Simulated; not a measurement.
CaMn3Be

```yaml
crystal:
  lattice:
    - [4.41318, 0.00000, 0.00000]
    - [0.00000, 4.41318, 0.00000]
    - [0.00000, 0.00000, 4.41536]
  atoms:
    - { symbol: Ca, position: [0.00000, 0.00000, 0.00000] }
    - { symbol: Be, position: [0.50000, 0.50000, 0.50000] }
    - { symbol: Mn, position: [0.00000, 0.50000, 0.50000] }
    - { symbol: Mn, position: [0.50000, 0.00000, 0.50000] }
    - { symbol: Mn, position: [0.50000, 0.50000, 0.00000] }
```

Space group Pm-3m; a structure generated by program, which may or may not match a known phase; the SCF solution may not be the lowest one; the program warned that another magnetic order may lie lower; spin-polarised.

Level of theory: DFT PBE, scalar-relativistic, plane waves, PAW.

Q: What can the converged valence pseudo-density, electron localisation function and spin density tell about the bonding?

A: Mn–Be (2.21 Å): the density is about 0.35 e/Å³ at the midpoint; the ELF is about 0.25 at the midpoint (no shared electron pair shows on this line).
Ca–Mn (3.12 Å): the density is about 0.1 e/Å³ at the midpoint; the ELF is about 0.15 at the midpoint (no shared electron pair shows on this line).
The largest spin moments sit on Mn: +3.2 μB (×2) and −3.1 μB in one cell of 5 atoms, with smaller moments on other sites: Be (up to −0.06 μB): ferrimagnetic (opposed moments on unlike sites) in this solution. The cell of the calculation (5 atoms) carries 3.6 μB of net spin moment.

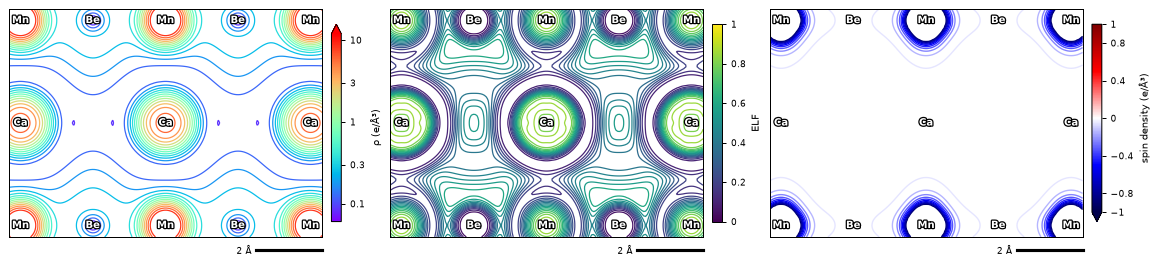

Computed valence pseudo-density, electron localisation function and spin density on the (11̄0) plane of the cell of the magnetic structure, in this order. 

In a PAW calculation such maps are meaningful between the atoms, not at the nuclei.

Timing: the PBE cell relaxation behind this (5 atoms in its input) took 50 s on one thread of AMD EPYC 9R45 (Zen 5), with a peak memory of 0.71 GiB. Launch command: `dft run input.yaml --threads 1 --pin off --max-ram 2560MiB --backend cpu --events-out ev --progress --plain --runs-dir out`. The host was shared with other jobs. The program was a development build.
